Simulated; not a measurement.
Molecular dynamics, with input and output: ZrNH₄ClO₂ (part 1 of 2)

The run: molecular dynamics of ZrNH₄ClO₂. Method and program: RKS revPBE-D4/def2-SVP.

It belongs to a series of runs on one base structure; here: dynamics from the last frame of an earlier run. Figures and captions count atoms from 1; the log counts them from 0 in places.

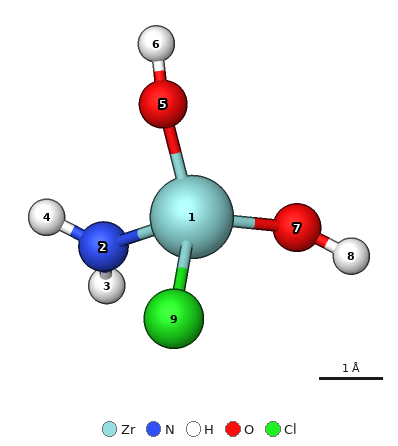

Figure 1. The input geometry (ball-and-stick view, seen at a tilt; atoms are numbered from 1 in the order of the input). Sticks mark near contacts. Bond lengths as drawn: Cl–Zr 2.42 Å, H–N 1.02 to 1.03 Å, H–O 0.97 to 0.98 Å, N–Zr 2.05 Å and O–Zr 1.91 to 1.93 Å.

Input file
```yaml
crystal:
  periodic: [false, false, false]
  atoms:
    - { symbol: Zr, position_ang: [-0.073206, -0.257471, -0.00253] }
    - { symbol: "N", position_ang: [0.033091, -0.227587, 2.04014] }
    - { symbol: H, position_ang: [-0.631767, 0.131602, 2.738385] }
    - { symbol: H, position_ang: [0.880762, -0.548589, 2.511084] }
    - { symbol: O, position_ang: [1.759471, -0.066203, -0.487009] }
    - { symbol: H, position_ang: [2.641355, 0.308059, -0.65191] }
    - { symbol: O, position_ang: [-1.15075, 1.285408, -0.444863] }
    - { symbol: H, position_ang: [-1.965434, 1.564054, -0.91638] }
    - { symbol: Cl, position_ang: [-1.126438, -2.36258, -0.55678] }
basis:
  gaussian: { orbitals: def2-SVP }
hamiltonian:
  xc: revpbe
  dispersion: d4
md:
  timestep: 0.25
  n_steps: 100
  ensemble: nvt_langevin
  temperature: 100.0
  initial_velocities: maxwell_boltzmann
  seed: 831033
  friction: 0.02
```

Run on 2 threads of Arm Neoverse V1, 24 GiB of memory available, shared host.

Launched with:
```bash
dft run input.yaml --threads 2 --pin off --max-ram 3072MiB --backend cpu --events-out ev --progress --plain --runs-dir out
```

The program's output
```
Engine: dft, aarch64-unknown-linux-gnu
Functional definition: revPBE
  parameter kappa = 1.245
  parameter beta = 0.06672455060314922
  exchange = pbe_x(kappa = kappa, mu = beta*pi^2/3)
  correlation = pbe_c(beta = beta)
1163 factors; their error is unknown
mean field evaluation 1: about -19428.1806 eV, gradient 1.0e2 eV
mean field evaluation 2: about -19223.3079 eV, gradient 3.0e2 eV
mean field evaluation 4: about -19446.1226 eV, gradient 2.7e1 eV
mean field evaluation 8: about -19447.8887 eV, gradient 2.9e-1 eV
mean field evaluation 16: about -19447.8497 eV, gradient 1.2e-3 eV
mean field -19447.84966750 eV, -714.6952930548 hartree, gradient 5.6e-5 eV, S^2 0.000000; 0 other end points of the search recorded, 0 dependent functions left out
the calculation of the forces begins
reference -19447.84977648 eV, -714.6952970595 hartree; 28, 28 occupied and 83, 83 virtual orbitals, 1163 factors
md step     0: t =     0.00 fs  T =    88.9 K  F+E_penalty+E_count = -19448.33551164 eV  E_kin = 0.103408 eV  (29 SCF iters)
these checks for a lower state are left out or cut short: starts, cluster_reference, orbital_swaps, neighbouring_geometries, increment
1163 factors; their error is unknown
mean field -19447.85084030 eV, -714.6953361543 hartree, gradient 1.1e-5 eV, S^2 0.000000; 0 other end points of the search recorded, 0 dependent functions left out
the calculation of the forces begins
reference -19447.85094929 eV, -714.6953401594 hartree; 28, 28 occupied and 83, 83 virtual orbitals, 1163 factors
md step     1: t =     0.25 fs  T =    91.3 K  F+E_penalty+E_count = -19448.33643729 eV  E_kin = 0.106192 eV  (25 SCF iters, 3 dispersion substeps)
[... from here on the SCF iterations and repeated set-up lines of each step are left out, up to the last step ...]
md step     2: t =     0.50 fs  T =    89.6 K  F+E_penalty+E_count = -19448.33741119 eV  E_kin = 0.104177 eV  (25 SCF iters, 3 dispersion substeps)
md step     3: t =     0.75 fs  T =    85.2 K  F+E_penalty+E_count = -19448.33802292 eV  E_kin = 0.099109 eV  (25 SCF iters, 3 dispersion substeps)
md step     4: t =     1.00 fs  T =    81.8 K  F+E_penalty+E_count = -19448.33820953 eV  E_kin = 0.095124 eV  (25 SCF iters, 3 dispersion substeps)
md step     5: t =     1.25 fs  T =    84.7 K  F+E_penalty+E_count = -19448.33816074 eV  E_kin = 0.098555 eV  (25 SCF iters, 3 dispersion substeps)
md step     6: t =     1.50 fs  T =    83.4 K  F+E_penalty+E_count = -19448.33788774 eV  E_kin = 0.097051 eV  (25 SCF iters, 3 dispersion substeps)
md step     7: t =     1.75 fs  T =    80.1 K  F+E_penalty+E_count = -19448.33722321 eV  E_kin = 0.093177 eV  (33 SCF iters, 3 dispersion substeps)
md step     8: t =     2.00 fs  T =    75.2 K  F+E_penalty+E_count = -19448.33623886 eV  E_kin = 0.087507 eV  (25 SCF iters, 3 dispersion substeps)
md step     9: t =     2.25 fs  T =    73.8 K  F+E_penalty+E_count = -19448.33513704 eV  E_kin = 0.085861 eV  (25 SCF iters, 3 dispersion substeps)
md step    10: t =     2.50 fs  T =    76.5 K  F+E_penalty+E_count = -19448.33411249 eV  E_kin = 0.088944 eV  (25 SCF iters, 3 dispersion substeps)
md step    11: t =     2.75 fs  T =    75.8 K  F+E_penalty+E_count = -19448.33329074 eV  E_kin = 0.088207 eV  (25 SCF iters, 3 dispersion substeps)
md step    12: t =     3.00 fs  T =    72.5 K  F+E_penalty+E_count = -19448.33260572 eV  E_kin = 0.084373 eV  (24 SCF iters, 3 dispersion substeps)
md step    13: t =     3.25 fs  T =    69.6 K  F+E_penalty+E_count = -19448.33208215 eV  E_kin = 0.080963 eV  (25 SCF iters, 3 dispersion substeps)
md step    14: t =     3.50 fs  T =    69.7 K  F+E_penalty+E_count = -19448.33176340 eV  E_kin = 0.081090 eV  (24 SCF iters, 3 dispersion substeps)
md step    15: t =     3.75 fs  T =    71.2 K  F+E_penalty+E_count = -19448.33153029 eV  E_kin = 0.082824 eV  (25 SCF iters, 3 dispersion substeps)
md step    16: t =     4.00 fs  T =    70.0 K  F+E_penalty+E_count = -19448.33117506 eV  E_kin = 0.081427 eV  (25 SCF iters, 3 dispersion substeps)
md step    17: t =     4.25 fs  T =    69.1 K  F+E_penalty+E_count = -19448.33055042 eV  E_kin = 0.080441 eV  (25 SCF iters, 3 dispersion substeps)
md step    18: t =     4.50 fs  T =    70.7 K  F+E_penalty+E_count = -19448.32967785 eV  E_kin = 0.082228 eV  (25 SCF iters, 3 dispersion substeps)
md step    19: t =     4.75 fs  T =    68.8 K  F+E_penalty+E_count = -19448.32857504 eV  E_kin = 0.079983 eV  (25 SCF iters, 3 dispersion substeps)
md step    20: t =     5.00 fs  T =    69.7 K  F+E_penalty+E_count = -19448.32706071 eV  E_kin = 0.081136 eV  (25 SCF iters, 3 dispersion substeps)
md step    21: t =     5.25 fs  T =    66.4 K  F+E_penalty+E_count = -19448.32522117 eV  E_kin = 0.077229 eV  (25 SCF iters, 3 dispersion substeps)
md step    22: t =     5.50 fs  T =    68.8 K  F+E_penalty+E_count = -19448.32322996 eV  E_kin = 0.080015 eV  (30 SCF iters, 3 dispersion substeps)
md step    23: t =     5.75 fs  T =    64.3 K  F+E_penalty+E_count = -19448.32097015 eV  E_kin = 0.074822 eV  (25 SCF iters, 3 dispersion substeps)
md step    24: t =     6.00 fs  T =    62.5 K  F+E_penalty+E_count = -19448.31866407 eV  E_kin = 0.072678 eV  (25 SCF iters, 3 dispersion substeps)
md step    25: t =     6.25 fs  T =    70.4 K  F+E_penalty+E_count = -19448.31649674 eV  E_kin = 0.081843 eV  (25 SCF iters, 3 dispersion substeps)
md step    26: t =     6.50 fs  T =    68.3 K  F+E_penalty+E_count = -19448.31453808 eV  E_kin = 0.079404 eV  (24 SCF iters, 3 dispersion substeps)
md step    27: t =     6.75 fs  T =    68.2 K  F+E_penalty+E_count = -19448.31318954 eV  E_kin = 0.079353 eV  (25 SCF iters, 3 dispersion substeps)
md step    28: t =     7.00 fs  T =    67.7 K  F+E_penalty+E_count = -19448.31262366 eV  E_kin = 0.078742 eV  (25 SCF iters, 3 dispersion substeps)
md step    29: t =     7.25 fs  T =    70.7 K  F+E_penalty+E_count = -19448.31250686 eV  E_kin = 0.082273 eV  (25 SCF iters, 3 dispersion substeps)
md step    30: t =     7.50 fs  T =    68.3 K  F+E_penalty+E_count = -19448.31271841 eV  E_kin = 0.079512 eV  (25 SCF iters, 3 dispersion substeps)
md step    31: t =     7.75 fs  T =    67.3 K  F+E_penalty+E_count = -19448.31327951 eV  E_kin = 0.078342 eV  (25 SCF iters, 3 dispersion substeps)
md step    32: t =     8.00 fs  T =    69.7 K  F+E_penalty+E_count = -19448.31388373 eV  E_kin = 0.081038 eV  (25 SCF iters, 3 dispersion substeps)
md step    33: t =     8.25 fs  T =    66.0 K  F+E_penalty+E_count = -19448.31422916 eV  E_kin = 0.076757 eV  (24 SCF iters, 3 dispersion substeps)
md step    34: t =     8.50 fs  T =    72.5 K  F+E_penalty+E_count = -19448.31460104 eV  E_kin = 0.084368 eV  (25 SCF iters, 3 dispersion substeps)
md step    35: t =     8.75 fs  T =    68.5 K  F+E_penalty+E_count = -19448.31493684 eV  E_kin = 0.079676 eV  (25 SCF iters, 3 dispersion substeps)
md step    36: t =     9.00 fs  T =    68.7 K  F+E_penalty+E_count = -19448.31496588 eV  E_kin = 0.079938 eV  (24 SCF iters, 3 dispersion substeps)
md step    37: t =     9.25 fs  T =    71.4 K  F+E_penalty+E_count = -19448.31467645 eV  E_kin = 0.083103 eV  (24 SCF iters, 3 dispersion substeps)
md step    38: t =     9.50 fs  T =    73.9 K  F+E_penalty+E_count = -19448.31397667 eV  E_kin = 0.086001 eV  (25 SCF iters, 3 dispersion substeps)
md step    39: t =     9.75 fs  T =    75.3 K  F+E_penalty+E_count = -19448.31269502 eV  E_kin = 0.087643 eV  (25 SCF iters, 3 dispersion substeps)
md step    40: t =    10.00 fs  T =    79.8 K  F+E_penalty+E_count = -19448.31089390 eV  E_kin = 0.092809 eV  (25 SCF iters, 3 dispersion substeps)
md step    41: t =    10.25 fs  T =    77.8 K  F+E_penalty+E_count = -19448.30858578 eV  E_kin = 0.090525 eV  (25 SCF iters, 3 dispersion substeps)
md step    42: t =    10.50 fs  T =    67.6 K  F+E_penalty+E_count = -19448.30601829 eV  E_kin = 0.078689 eV  (25 SCF iters, 3 dispersion substeps)
md step    43: t =    10.75 fs  T =    61.8 K  F+E_penalty+E_count = -19448.30363483 eV  E_kin = 0.071858 eV  (25 SCF iters, 3 dispersion substeps)
md step    44: t =    11.00 fs  T =    55.4 K  F+E_penalty+E_count = -19448.30175354 eV  E_kin = 0.064499 eV  (25 SCF iters, 3 dispersion substeps)
md step    45: t =    11.25 fs  T =    57.8 K  F+E_penalty+E_count = -19448.30052664 eV  E_kin = 0.067214 eV  (25 SCF iters, 3 dispersion substeps)
md step    46: t =    11.50 fs  T =    64.3 K  F+E_penalty+E_count = -19448.29981513 eV  E_kin = 0.074802 eV  (25 SCF iters, 3 dispersion substeps)
md step    47: t =    11.75 fs  T =    68.0 K  F+E_penalty+E_count = -19448.29950366 eV  E_kin = 0.079138 eV  (30 SCF iters, 3 dispersion substeps)
md step    48: t =    12.00 fs  T =    69.4 K  F+E_penalty+E_count = -19448.29986211 eV  E_kin = 0.080729 eV  (25 SCF iters, 3 dispersion substeps)
md step    49: t =    12.25 fs  T =    70.1 K  F+E_penalty+E_count = -19448.30095311 eV  E_kin = 0.081528 eV  (25 SCF iters, 3 dispersion substeps)
md step    50: t =    12.50 fs  T =    73.5 K  F+E_penalty+E_count = -19448.30260760 eV  E_kin = 0.085510 eV  (25 SCF iters, 3 dispersion substeps)
md step    51: t =    12.75 fs  T =    75.6 K  F+E_penalty+E_count = -19448.30456489 eV  E_kin = 0.087935 eV  (25 SCF iters, 3 dispersion substeps)
md step    52: t =    13.00 fs  T =    78.4 K  F+E_penalty+E_count = -19448.30670909 eV  E_kin = 0.091257 eV  (33 SCF iters, 3 dispersion substeps)
md step    53: t =    13.25 fs  T =    85.1 K  F+E_penalty+E_count = -19448.30876397 eV  E_kin = 0.098976 eV  (33 SCF iters, 3 dispersion substeps)
md step    54: t =    13.50 fs  T =    88.9 K  F+E_penalty+E_count = -19448.31042449 eV  E_kin = 0.103386 eV  (33 SCF iters, 3 dispersion substeps)
md step    55: t =    13.75 fs  T =    87.5 K  F+E_penalty+E_count = -19448.31163640 eV  E_kin = 0.101834 eV  (32 SCF iters, 3 dispersion substeps)
md step    56: t =    14.00 fs  T =    89.0 K  F+E_penalty+E_count = -19448.31220286 eV  E_kin = 0.103590 eV  (33 SCF iters, 3 dispersion substeps)
md step    57: t =    14.25 fs  T =    84.1 K  F+E_penalty+E_count = -19448.31217016 eV  E_kin = 0.097782 eV  (32 SCF iters, 3 dispersion substeps)
md step    58: t =    14.50 fs  T =    84.7 K  F+E_penalty+E_count = -19448.31206458 eV  E_kin = 0.098502 eV  (31 SCF iters, 3 dispersion substeps)
md step    59: t =    14.75 fs  T =    84.0 K  F+E_penalty+E_count = -19448.31175885 eV  E_kin = 0.097713 eV  (32 SCF iters, 3 dispersion substeps)
md step    60: t =    15.00 fs  T =    84.0 K  F+E_penalty+E_count = -19448.31134360 eV  E_kin = 0.097767 eV  (32 SCF iters, 3 dispersion substeps)
md step    61: t =    15.25 fs  T =    85.4 K  F+E_penalty+E_count = -19448.31147771 eV  E_kin = 0.099315 eV  (24 SCF iters, 3 dispersion substeps)
md step    62: t =    15.50 fs  T =    86.8 K  F+E_penalty+E_count = -19448.31248095 eV  E_kin = 0.100964 eV  (24 SCF iters, 3 dispersion substeps)
md step    63: t =    15.75 fs  T =    83.4 K  F+E_penalty+E_count = -19448.31404241 eV  E_kin = 0.096989 eV  (32 SCF iters, 3 dispersion substeps)
md step    64: t =    16.00 fs  T =    85.9 K  F+E_penalty+E_count = -19448.31600086 eV  E_kin = 0.099965 eV  (33 SCF iters, 3 dispersion substeps)
md step    65: t =    16.25 fs  T =    90.0 K  F+E_penalty+E_count = -19448.31820621 eV  E_kin = 0.104748 eV  (32 SCF iters, 3 dispersion substeps)
md step    66: t =    16.50 fs  T =    94.7 K  F+E_penalty+E_count = -19448.32032237 eV  E_kin = 0.110168 eV  (32 SCF iters, 3 dispersion substeps)
md step    67: t =    16.75 fs  T =   101.4 K  F+E_penalty+E_count = -19448.32220711 eV  E_kin = 0.117998 eV  (30 SCF iters, 3 dispersion substeps)
md step    68: t =    17.00 fs  T =   105.9 K  F+E_penalty+E_count = -19448.32341838 eV  E_kin = 0.123141 eV  (33 SCF iters, 3 dispersion substeps)
md step    69: t =    17.25 fs  T =   101.0 K  F+E_penalty+E_count = -19448.32370910 eV  E_kin = 0.117467 eV  (33 SCF iters, 3 dispersion substeps)
md step    70: t =    17.50 fs  T =   103.1 K  F+E_penalty+E_count = -19448.32317912 eV  E_kin = 0.119890 eV  (33 SCF iters, 3 dispersion substeps)
md step    71: t =    17.75 fs  T =   103.5 K  F+E_penalty+E_count = -19448.32165946 eV  E_kin = 0.120356 eV  (32 SCF iters, 3 dispersion substeps)
md step    72: t =    18.00 fs  T =   102.4 K  F+E_penalty+E_count = -19448.31915098 eV  E_kin = 0.119172 eV  (32 SCF iters, 3 dispersion substeps)
md step    73: t =    18.25 fs  T =   102.1 K  F+E_penalty+E_count = -19448.31620894 eV  E_kin = 0.118760 eV  (32 SCF iters, 3 dispersion substeps)
md step    74: t =    18.50 fs  T =   104.6 K  F+E_penalty+E_count = -19448.31392744 eV  E_kin = 0.121687 eV  (32 SCF iters, 3 dispersion substeps)
md step    75: t =    18.75 fs  T =   104.3 K  F+E_penalty+E_count = -19448.31268695 eV  E_kin = 0.121313 eV  (33 SCF iters, 3 dispersion substeps)
md step    76: t =    19.00 fs  T =   106.8 K  F+E_penalty+E_count = -19448.31276121 eV  E_kin = 0.124284 eV  (33 SCF iters, 3 dispersion substeps)
md step    77: t =    19.25 fs  T =   106.0 K  F+E_penalty+E_count = -19448.31478332 eV  E_kin = 0.123362 eV  (32 SCF iters, 3 dispersion substeps)
md step    78: t =    19.50 fs  T =   109.9 K  F+E_penalty+E_count = -19448.31833134 eV  E_kin = 0.127812 eV  (32 SCF iters, 3 dispersion substeps)
md step    79: t =    19.75 fs  T =   115.1 K  F+E_penalty+E_count = -19448.32297172 eV  E_kin = 0.133955 eV  (32 SCF iters, 3 dispersion substeps)
md step    80: t =    20.00 fs  T =   122.4 K  F+E_penalty+E_count = -19448.32849252 eV  E_kin = 0.142376 eV  (32 SCF iters, 3 dispersion substeps)
md step    81: t =    20.25 fs  T =   125.1 K  F+E_penalty+E_count = -19448.33445969 eV  E_kin = 0.145501 eV  (31 SCF iters, 3 dispersion substeps)
md step    82: t =    20.50 fs  T =   130.1 K  F+E_penalty+E_count = -19448.34035421 eV  E_kin = 0.151317 eV  (32 SCF iters, 3 dispersion substeps)
md step    83: t =    20.75 fs  T =   139.7 K  F+E_penalty+E_count = -19448.34554291 eV  E_kin = 0.162510 eV  (31 SCF iters, 3 dispersion substeps)
md step    84: t =    21.00 fs  T =   143.8 K  F+E_penalty+E_count = -19448.34944856 eV  E_kin = 0.167288 eV  (32 SCF iters, 3 dispersion substeps)
md step    85: t =    21.25 fs  T =   140.2 K  F+E_penalty+E_count = -19448.35175130 eV  E_kin = 0.163115 eV  (33 SCF iters, 3 dispersion substeps)
md step    86: t =    21.50 fs  T =   144.0 K  F+E_penalty+E_count = -19448.35258732 eV  E_kin = 0.167480 eV  (30 SCF iters, 3 dispersion substeps)
md step    87: t =    21.75 fs  T =   141.3 K  F+E_penalty+E_count = -19448.35222898 eV  E_kin = 0.164391 eV  (32 SCF iters, 3 dispersion substeps)
md step    88: t =    22.00 fs  T =   139.9 K  F+E_penalty+E_count = -19448.35109960 eV  E_kin = 0.162719 eV  (31 SCF iters, 3 dispersion substeps)
md step    89: t =    22.25 fs  T =   143.1 K  F+E_penalty+E_count = -19448.34966793 eV  E_kin = 0.166487 eV  (32 SCF iters, 3 dispersion substeps)
md step    90: t =    22.50 fs  T =   133.6 K  F+E_penalty+E_count = -19448.34855487 eV  E_kin = 0.155447 eV  (32 SCF iters, 3 dispersion substeps)
md step    91: t =    22.75 fs  T =   135.2 K  F+E_penalty+E_count = -19448.34799284 eV  E_kin = 0.157302 eV  (32 SCF iters, 3 dispersion substeps)
md step    92: t =    23.00 fs  T =   141.9 K  F+E_penalty+E_count = -19448.34778460 eV  E_kin = 0.165111 eV  (32 SCF iters, 3 dispersion substeps)
md step    93: t =    23.25 fs  T =   149.4 K  F+E_penalty+E_count = -19448.34820221 eV  E_kin = 0.173783 eV  (32 SCF iters, 3 dispersion substeps)
md step    94: t =    23.50 fs  T =   158.3 K  F+E_penalty+E_count = -19448.34945792 eV  E_kin = 0.184145 eV  (32 SCF iters, 3 dispersion substeps)
md step    95: t =    23.75 fs  T =   155.6 K  F+E_penalty+E_count = -19448.35150599 eV  E_kin = 0.181041 eV  (32 SCF iters, 3 dispersion substeps)
md step    96: t =    24.00 fs  T =   159.5 K  F+E_penalty+E_count = -19448.35402036 eV  E_kin = 0.185554 eV  (32 SCF iters, 3 dispersion substeps)
md step    97: t =    24.25 fs  T =   161.3 K  F+E_penalty+E_count = -19448.35680927 eV  E_kin = 0.187676 eV  (32 SCF iters, 3 dispersion substeps)
md step    98: t =    24.50 fs  T =   161.5 K  F+E_penalty+E_count = -19448.35976717 eV  E_kin = 0.187905 eV  (32 SCF iters, 3 dispersion substeps)
md step    99: t =    24.75 fs  T =   161.7 K  F+E_penalty+E_count = -19448.36290049 eV  E_kin = 0.188117 eV  (33 SCF iters, 3 dispersion substeps)
these checks for a lower state are left out or cut short: starts, cluster_reference, orbital_swaps, neighbouring_geometries, increment
1163 factors; their error is unknown
mean field -19447.88767897 eV, -714.6966899503 hartree, gradient 9.8e-6 eV, S^2 0.000000; 0 other end points of the search recorded, 0 dependent functions left out
the calculation of the forces begins
reference -19447.88778792 eV, -714.6966939544 hartree; 28, 28 occupied and 83, 83 virtual orbitals, 1163 factors
1163 factors; their error is unknown
mean field -19447.88767897 eV, -714.6966899503 hartree, gradient 1.1e-5 eV, S^2 0.000000; 1 other end points of the search recorded, 0 dependent functions left out
the calculation of the forces begins
reference -19447.88778792 eV, -714.6966939544 hartree; 28, 28 occupied and 83, 83 virtual orbitals, 1163 factors
md step   100: t =    25.00 fs  T =   164.7 K  F+E_penalty+E_count = -19448.36570896 eV  E_kin = 0.191659 eV  (30 SCF iters, 3 dispersion substeps)
```

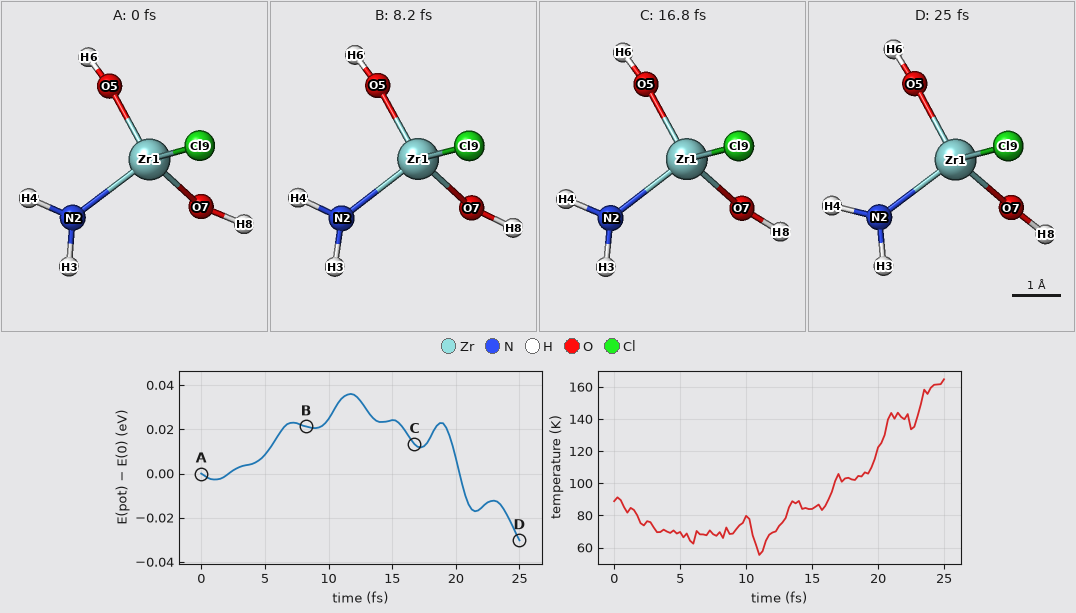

Figure 2. Frames of the molecular dynamics (ball-and-stick, seen at a tilt) above the curves, on which the letters mark them. The trajectory kept here has 101 frames over 25 fs. The temperature starts at 89 K, ranges from 55 to 165 K and averages 115 K over the second half. The potential energy ends 0.030 eV below its first value. After an unweighted best fit of the last frame on the first, the root-mean-square displacement is 0.17 Å, and H4 has moved furthest (0.28 Å).

The revPBE-D4/def2-SVP dynamics run behind this (9 atoms in its input) took 3.9 min of wall time on 2 threads of Arm Neoverse V1. The machine was shared, so the time is rough. The program was a development build.
